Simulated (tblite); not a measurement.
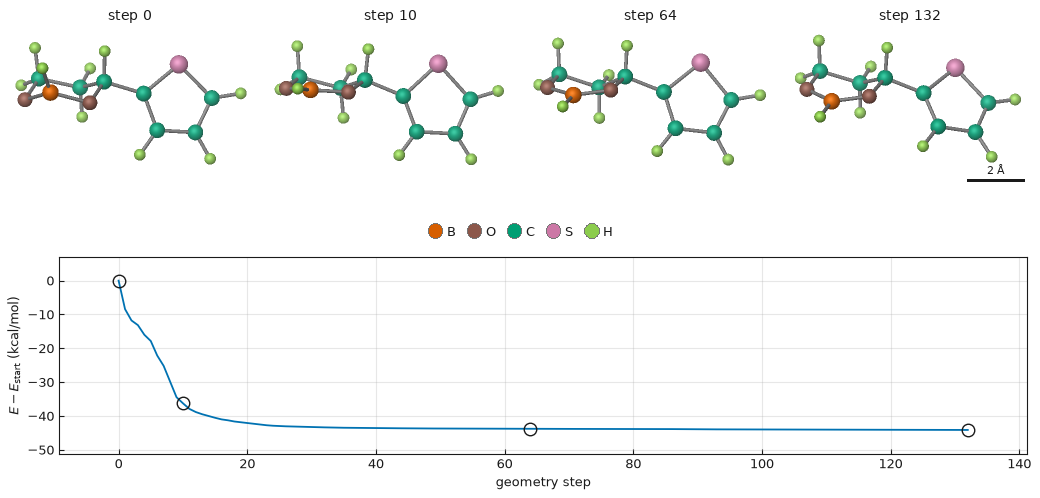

Frames of a relaxation of C$_{7}$H$_{9}$BO$_{2}$S, marked on the history of the run. The picture is a ball-and-stick view, seen from a free direction.

Level of theory: GFN2-xTB geometry optimisation, gas phase (tblite 0.8.0). 

**Describe the path.**

An H atom moves most after the best rigid fit: 1.73 Å. By element the largest moves are H 1.73 Å, S 0.64 Å, C 0.39 Å, O 0.38 Å, B 0.36 Å. Some distances before and after: B–O 1.489 → 1.350 Å, B–O 1.462 → 1.352 Å, C–S 1.684 → 1.732 Å, C–C 1.392 → 1.358 Å. Among the angles between lasting bonds that change: B–O–C 106.9° → 119.6°, B–O–C 108.1° → 120.1°, O–B–O 116.2° → 124.5°. Among other motions, torsion angles change about C–C by about 20°. The energy falls by 44.1 kcal/mol in 132 geometry steps. Cost: 1.2 s on 1 thread of Arm Neoverse V1 (shared host). From step 0 to 10: an H atom moves most (0.83 Å), energy −36.2 kcal/mol. From step 10 to 64: an H atom moves most (0.66 Å), energy −7.53 kcal/mol. From step 64 to 132: an H atom moves most (0.75 Å), energy −0.34 kcal/mol.

| step | E − E(0), kcal/mol |
| --- | --- |
| 0 | 0.00 |
| 1 | -8.42 |
| 2 | -11.77 |
| 3 | -13.15 |
| 4 | -15.99 |
| 5 | -17.84 |
| 6 | -22.13 |
| 7 | -25.18 |
| 8 | -29.82 |
| 9 | -34.44 |
| 10 | -36.24 |
| 16 | -40.99 |
| 23 | -42.73 |
| 29 | -43.21 |
| 36 | -43.49 |
| 42 | -43.59 |
| 49 | -43.69 |
| 55 | -43.72 |
| 61 | -43.75 |
| 68 | -43.81 |
| 74 | -43.82 |
| 81 | -43.83 |
| 87 | -43.88 |
| 93 | -43.95 |
| 100 | -43.98 |
| 106 | -43.99 |
| 113 | -44.03 |
| 119 | -44.08 |
| 126 | -44.11 |
| 132 | -44.12 |
